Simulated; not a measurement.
```
C In Ag
1.0
     4.37577    0.00000    0.00000
     0.00000    4.37577    0.00000
     0.00000    0.00000    4.37577
C In Ag
1 1 3
Direct
  0.00000 0.00000 0.00000
  0.50000 0.50000 0.50000
  0.00000 0.50000 0.50000
  0.50000 0.00000 0.50000
  0.50000 0.50000 0.00000
```

Space group Pm-3m; built by placing these elements on a known structure type; computed pressure about 59 GPa in this cell.

These are results of DFT, PAW plane waves, r2SCAN, not measurements.

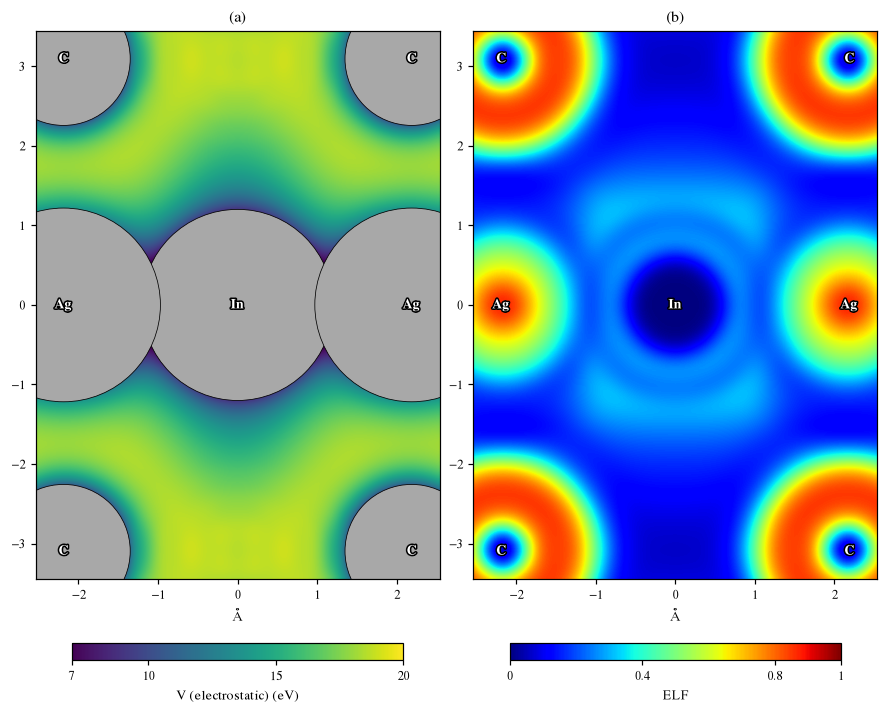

InAg3C. (a) electrostatic potential (local pseudopotential plus Hartree) felt by an electron; (b) ELF on the (101̄) plane of the conventional cell. Grey discs cover the atomic cores in the potential map.

Core electrons are frozen (PAW), and the valence fields are smoothed inside the atomic spheres.

Read the bonding off the picture.

Answer.
- The plane passes through C, In and Ag nuclei.
- In–Ag (2.19 Å): the ELF is about 0.20 at the midpoint: no localised pair shows between them.
- Ag–C (3.09 Å): the ELF is about 0.10 at the midpoint (no shared electron pair shows on this line).
- The features right at Ag lie inside the PAW spheres, where the map follows smoothed inner orbitals and isn't to be read closely.
- Outside the cores the potential energy rises away from the atoms and is highest about 1.6 Å from the nearest atoms; its zero is arbitrary.

The run behind this (5 atoms in its input) needed 56 s on 2 threads of Intel Xeon Platinum 8259CL (Skylake/Cascade Lake), with a peak memory of 0.7 GiB. Launch command: `dft run input.yaml --threads 2 --pin off --max-ram 3584MiB --backend cpu --events-out ev --progress --plain --runs-dir out`. The host was shared, so the time is rough. The program was a development build.
